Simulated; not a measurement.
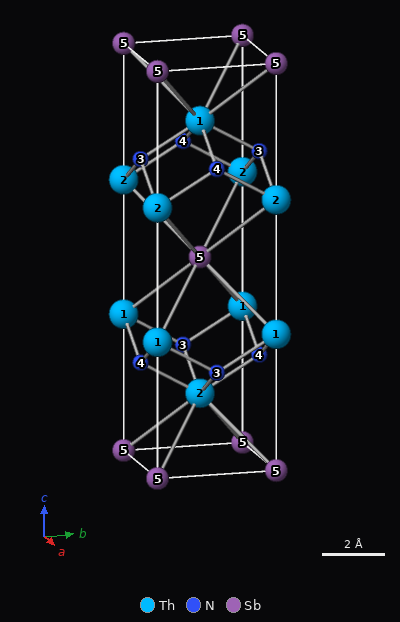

*The structure (ball-and-stick view of the cell 2 times as large as that of the calculation, set on its symmetry axes, seen slightly off an axis; atoms are numbered from 1 in the order of the input).*

Th$_{2}$SbN$_{2}$: single-point calculation (part 1 of 2)

Th$_{2}$SbN$_{2}$ (5 atoms in the cell), computed with DFT, PBE, paw_fr, spin-orbit coupling.

The structure was built on a prototype by a generator; it need not be a known phase. Figures and captions count atoms from 1; the log counts them from 0 in places.

Input
```yaml
crystal:
  lattice:
    - [-2.016508994743, 2.016508994743, 6.838880971196]
    - [2.016508994743, -2.016508994743, 6.838880971196]
    - [2.016508994743, 2.016508994743, -6.838880971196]
  atoms:
    - { symbol: Th, position: [0.3348487908703, 0.3348487908703, 1.692410987882e-36] }
    - { symbol: Th, position: [0.6651512091297, 0.6651512091297, 4.559056869877e-36] }
    - { symbol: "N", position: [0.75, 0.25, 0.5] }
    - { symbol: "N", position: [0.25, 0.75, 0.5] }
    - { symbol: Sb, position: [6.090415397134e-19, 6.090415397134e-19, -2.62903228442e-36] }
basis:
  ecutwfc: 420
  ecutrho_ratio: 4
kpoints:
  mp_grid: { grid: [8, 8, 8] }
hamiltonian:
  xc: pbe
  pseudopotentials: { kind: paw_fr }
scf:
  occupations: { method: gaussian, width: 0.05 }
output:
  forces: true
  stress: true
  write_density: true
  write_potential: true
  elf: true
  volumetric_format: npy
magnetization:
  noncollinear: true
  spin_orbit: true
```

Machine: 8 threads of Arm Neoverse V1, 24 GiB of memory available, shared host.

Launch command:
```bash
dft run input.yaml --threads 8 --pin off --max-ram 12288MiB --backend cpu --events-out ev --progress --plain --runs-dir out
```

Output
```
basis.fft_grid_basis auto: the FFT boxes are laid along the combinations [[1, -1, 0], [0, 1, 0], [1, 0, 1]] of the cell's own vectors, 5.704, 7.410 and 4.033 Å long. The dense box has 40×50×27 points. Along the cell's own vectors, as sized, it would have 50×50×50, 2.31 times as many. Of the 16 symmetry operations that the crystal satisfies within crystal.symmetry.tolerance (time reversal apart; of a slab, those that keep its plane) the dense box along the cell's own vectors carries 16, and the one as laid loses 14 of those. basis.fft_grid_basis: typed keeps the cell's own vectors: state it where this run's energies or levels are differenced outside the engine with another run's, or held beside a run that keeps those vectors. Those combinations have planes normal to reciprocal vector 3, as the cell's own vectors have. Each planar average written beside output.write_density, output.write_potential has a row for each plane of the box: 27. The volumetric files lie along those combinations, not along the cell's own vectors: a cube or XSF file states them, and fields.json those of NumPy files.
Engine: dft, aarch64-unknown-linux-gnu
Pseudopotentials: kind: paw_fr
Pseudopotential: Th, paw_fr, valence charge 12, recommended cutoff 420 eV (normal), Th.paw#standard-fr
Pseudopotential: N, paw_fr, valence charge 5, recommended cutoff 420 eV (normal), N.paw#standard-fr
Pseudopotential: Sb, paw_fr, valence charge 15, recommended cutoff 420 eV (normal), Sb.paw#standard-fr
Functional definition: PBE
  parameter kappa = 0.804
  parameter beta = 0.06672455060314922
  exchange = pbe_x(kappa = kappa, mu = beta*pi^2/3)
  correlation = pbe_c(beta = beta)
non-collinear run that drives no moment, with spin-orbit: no starting moment large enough to seed its density (crystal.atoms[].spin), no starting occupations that ask for one, no magnetisation constraint and no magnetic field, so the semilocal B_xc is pinned to zero
Crystal: 5 atoms, lattice volume = 111.236 Å³
Basis set: ecut = 420 eV, 2203 PW (Γ), FFT grids on a1−a2, a2, a1+a3, exchange–correlation on 80×100×54 points (8 copies of the dense FFT grid, shifted against one another)
Bands: 60, of which v1, the nominal top of the filled ones, is band 49 counted from 1 (48 counted from 0)
Symmetry: 16 space group operations + 16 with time reversal
Magnetic group: BNS 139.532 (UNI 1192), of the structure as read, at distance tolerance 4.8e-5 Å
k-points: 59 of 512
Projection manifold: j_resolved (fully-relativistic pseudo-atomic orbitals)
Non-local potential: Th, projectors of the file, l = 0: 3, l = 1: 4, l = 2: 4, l = 3: 6
Non-local potential: N, projectors of the file, l = 0: 2, l = 1: 4, l = 2: 2
Non-local potential: Sb, projectors of the file, l = 0: 2, l = 1: 4, l = 2: 4, l = 3: 4
PAW form: soft (Blöchl's): semilocal exchange-correlation on the pseudo side does not see the compensation charge
PAW one-centre angular grid: Th, 590 points (default); XC on 64 Gauss nodes
PAW one-centre angular grid: N, 110 points (default); XC on 64 Gauss nodes
PAW one-centre angular grid: Sb, 590 points (default); XC on 96 Gauss nodes
Initial density: superposition of atomic densities (chi_scale 0.1, normalization cell, long waves kept (reshape's long-wave potential 0.15 eV rms))
Initial wavefunctions: pseudopotential atomic-orbital guess
Functional: x = pbe(κ = 0.804, μ = 0.2195149727645171), c = pbe(β = 0.06672455060314922)
SCF iter   1: F=—  HF=-33877.824649 eV  |F-HF|=—  |Δ(HF+E_count)|=         —  Δρ=5.74e-2  dr2=7.03e0  dr2_m=0.00e0 (ungated)  ethr=3.10e-3  |M|=0.00e0 ∫|m|=0.00e0 μB  |m|>n=0.0e0 m-floor=0.0e0 τ_xc=0.0e0  β_m=0.30  ⟨swp⟩=5.7  Hψ=9871  notcnv=0
preconditioner: auto → Kerker (q_TF=auto, 2.380 Å⁻¹)  [metal: Δε(μ)=0.039 eV  Ē_g=10.204 eV  σ=0.050 eV  W_gap=0.37  n_scr=24 (ndim 8)  ℏωp=19.6 eV  f_vac=0.000  D(μ)=2.40/eV (n_scr^D=12)]
spin=Noncollinear: Kerker preconditioning applied to the charge; magnetization (m_x, m_y, m_z) channels mix plain (no charge-response kernel on spin).
SCF iter   2: F=—  HF=-33876.911546 eV  |F-HF|=—  |Δ(HF+E_count)|=   9.13e-1  Δρ=3.19e-2  dr2=2.68e0  dr2_m=0.00e0 (ungated)  ethr=3.10e-3  |M|=0.00e0 ∫|m|=0.00e0 μB  |m|>n=0.0e0 m-floor=0.0e0 τ_xc=0.0e0  β_m=0.46  ⟨swp⟩=2.1  Hψ=2935  notcnv=0  defer=244
SCF iter   3: F=—  HF=-33876.498402 eV  |F-HF|=—  |Δ(HF+E_count)|=   4.13e-1  Δρ=1.48e-2  dr2=5.49e-1  dr2_m=0.00e0 (ungated)  ethr=3.10e-3  |M|=0.00e0 ∫|m|=0.00e0 μB  |m|>n=0.0e0 m-floor=0.0e0 τ_xc=0.0e0  β_m=0.69  ⟨swp⟩=2.5  Hψ=2496  notcnv=0  defer=260
SCF iter   4: F=—  HF=-33876.396970 eV  |F-HF|=—  |Δ(HF+E_count)|=   1.01e-1  Δρ=3.16e-3  dr2=3.76e-2  dr2_m=0.00e0 (ungated)  ethr=1.12e-3  |M|=0.00e0 ∫|m|=0.00e0 μB  |m|>n=0.0e0 m-floor=0.0e0 τ_xc=0.0e0  β_m=0.85  ⟨swp⟩=3.3  Hψ=2721  notcnv=0  defer=292
SCF iter   5: F=—  HF=-33876.392737 eV  |F-HF|=—  |Δ(HF+E_count)|=   4.23e-3  Δρ=1.44e-3  dr2=3.39e-3  dr2_m=0.00e0 (ungated)  ethr=7.67e-5  |M|=0.00e0 ∫|m|=0.00e0 μB  |m|>n=0.0e0 m-floor=0.0e0 τ_xc=0.0e0  β_m=0.92  ⟨swp⟩=2.4  Hψ=2394  notcnv=0  defer=292
SCF iter   6: F=—  HF=-33876.392633 eV  |F-HF|=—  |Δ(HF+E_count)|=   1.04e-4  Δρ=3.09e-4  dr2=3.77e-4  dr2_m=0.00e0 (ungated)  ethr=6.92e-6  |M|=0.00e0 ∫|m|=0.00e0 μB  |m|>n=0.0e0 m-floor=0.0e0 τ_xc=0.0e0  β_m=0.96  ⟨swp⟩=2.6  Hψ=2795  notcnv=0  defer=292
SCF iter   7: F=—  HF=-33876.392595 eV  |F-HF|=—  |Δ(HF+E_count)|=   3.81e-5  Δρ=1.30e-4  dr2=4.56e-5  dr2_m=0.00e0 (ungated)  ethr=7.70e-7  |M|=0.00e0 ∫|m|=0.00e0 μB  |m|>n=0.0e0 m-floor=0.0e0 τ_xc=0.0e0  β_m=0.98  ⟨swp⟩=2.5  Hψ=2339  notcnv=0  defer=292
SCF iter   8: F=—  HF=-33876.392710 eV  |F-HF|=—  |Δ(HF+E_count)|=   1.15e-4  Δρ=3.43e-5  dr2=2.97e-6  dr2_m=0.00e0 (ungated)  ethr=9.31e-8  |M|=0.00e0 ∫|m|=0.00e0 μB  |m|>n=0.0e0 m-floor=0.0e0 τ_xc=0.0e0  β_m=0.99  ⟨swp⟩=2.0  Hψ=2322  notcnv=0  defer=292
SCF iter   9: F=—  HF=-33876.392710 eV  |F-HF|=—  |Δ(HF+E_count)|=   1.66e-7  Δρ=1.10e-5  dr2=1.88e-7  dr2_m=0.00e0 (ungated)  ethr=6.06e-9  |M|=0.00e0 ∫|m|=0.00e0 μB  |m|>n=0.0e0 m-floor=0.0e0 τ_xc=0.0e0  β_m=0.97  ⟨swp⟩=2.0  Hψ=2954  notcnv=0  defer=292
SCF iter  10: F=-33876.392710 eV  HF=-33876.392710 eV  |F-HF|=1.11e-9  |Δ(HF+E_count)|=   3.73e-9  Δρ=3.66e-6  dr2=1.63e-8  dr2_m=0.00e0 (ungated)  ethr=2.04e-10  |M|=0.00e0 ∫|m|=0.00e0 μB  |m|>n=0.0e0 m-floor=0.0e0 τ_xc=0.0e0  ⟨swp⟩=22.2  Hψ=15798  notcnv=0
SCF 1 converged in 10 iterations: F = -33876.392710 eV  dr2 = 1.63e-8
  greatest PAW one-centre occupation: 0.995 electrons in one spin orbital (limit 2), on the Sb atom at site 4 (counted from 0), in its partial waves of l = 2
```

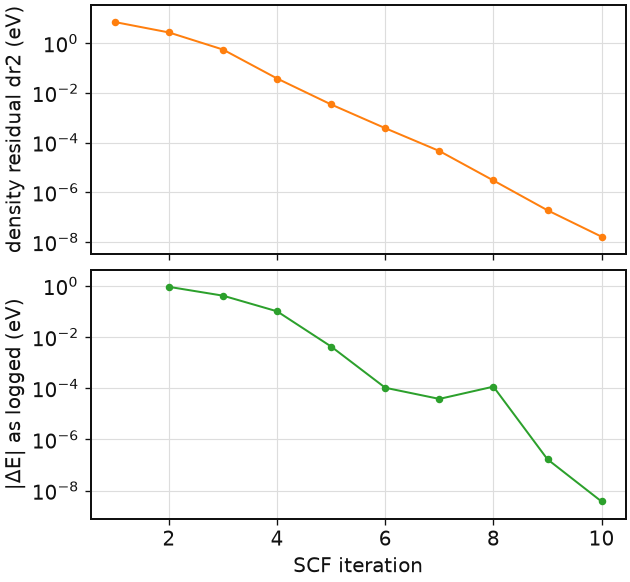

*Convergence of the self-consistent field: density residual dr2 and size of the energy change against the SCF iteration.*

The residual falls at every step.

```
SCF converged after 10 iterations
Magnetization: |M| = 0.0000 μB,  M = (+0.0000, +0.0000, +0.0000) μB
Absolute magnetization: 0.0000 μB (∫|m|)
  site 0: m = (+0.0000, +0.0000, +0.0000) μB, |m| = 0.0000 μB  (R = 0.96 Å)
  site 1: m = (+0.0000, +0.0000, +0.0000) μB, |m| = 0.0000 μB  (R = 0.96 Å)
  site 2: m = (+0.0000, +0.0000, +0.0000) μB, |m| = 0.0000 μB  (R = 0.96 Å)
  site 3: m = (+0.0000, +0.0000, +0.0000) μB, |m| = 0.0000 μB  (R = 0.96 Å)
  site 4: m = (+0.0000, +0.0000, +0.0000) μB, |m| = 0.0000 μB  (R = 1.50 Å)
Free energy (F): -33876.392710 eV
Harris-Foulkes:  -33876.392710 eV  (|F-HF|=1.11e-9)
Internal energy: -33876.386453 eV  (E = F + TS)
E sigma→0 (E₀):  -33876.389581 eV
Entropy (-TS):   -0.006257 eV (-1.251 meV/atom)
Fermi energy:    12.082989 eV
--- Per-component energies (eV) ---
  E_band       = -151.776888
  E_kinetic    = 930.176253
  E_local      = -2848.669795  (includes V_loc(G=0)·N_el)
  E_nonlocal   = 767.771698
  E_hartree    = 1117.348578
  E_xc         = -1041.228131
  E_vxc        = -607.653423  (∫ρ·V_xc dr)
  E_paw        = -29068.723254  (= ΣΔE_a)
  E_vpaw       = -628.101447  (= ΣTr[D̂ρ^β])
  E_aug_tail   = 0.000186  (compensation charges beyond the density's cutoff)
  E_ewald      = -3733.061988
  E_smearing   = -0.006257  (= −TS)
  E_closure    = -0.000000  (closes the sum)
  Σ components = -33876.392710   (vs F -33876.392710, Δ=0.00e0)
--- Forces (eV/Å), atoms counted from 1 ---
  atom   1  Th    -0.00000000     0.00000000     0.03298071
  atom   2  Th     0.00000000    -0.00000000    -0.03298071
  atom   3  N      0.00000000     0.00000000     0.00000000
  atom   4  N      0.00000000     0.00000000     0.00000000
  atom   5  Sb     0.00000000     0.00000000     0.00000000
  max |Σ_I F_I| component: 6.94e-18 eV/Å
--- Stress (GPa, compression-positive) ---
        1.702214      -0.000000       0.000000
       -0.000000       1.702214       0.000000
        0.000000      -0.000000       1.324247
  P = ⅓ Tr σ = 1.5762 GPa (15.762 kbar)
--- Band table (eV; the first three rows and the last of 59) ---
  k-point 0: bands = ["-26.0505", "-26.0505", "-25.8958", "-25.8958", "-16.7639", "-16.7639", "-16.6716", "-16.6716", "-15.5416", "-15.5416", "-15.4645", "-15.4645", "-15.4219", "-15.4219", "-10.1286", "-10.1286", "-9.6403", "-9.6403", "-4.3596", "-4.3596", "-2.8815", "-2.8815", "-2.0424", "-2.0424", "-1.9911", "-1.9911", "-1.1581", "-1.1581", "0.5788", "0.5788", "3.5543", "3.5543", "7.3799", "7.3799", "8.5105", "8.5105", "8.7670", "8.7670", "9.4222", "9.4222", "10.1864", "10.1864", "10.2668", "10.2668", "11.3468", "11.3468", "12.5803", "12.5803", "13.0207", "13.0207", "13.5570", "13.5570", "14.4091", "14.4091", "14.4682", "14.4682", "14.8298", "14.8298", "15.3757", "15.3757"]
```

Timing: the run behind this (5 atoms in its input) took 20 s on 8 threads of Arm Neoverse V1. The machine was shared with other jobs. The program was a development build.
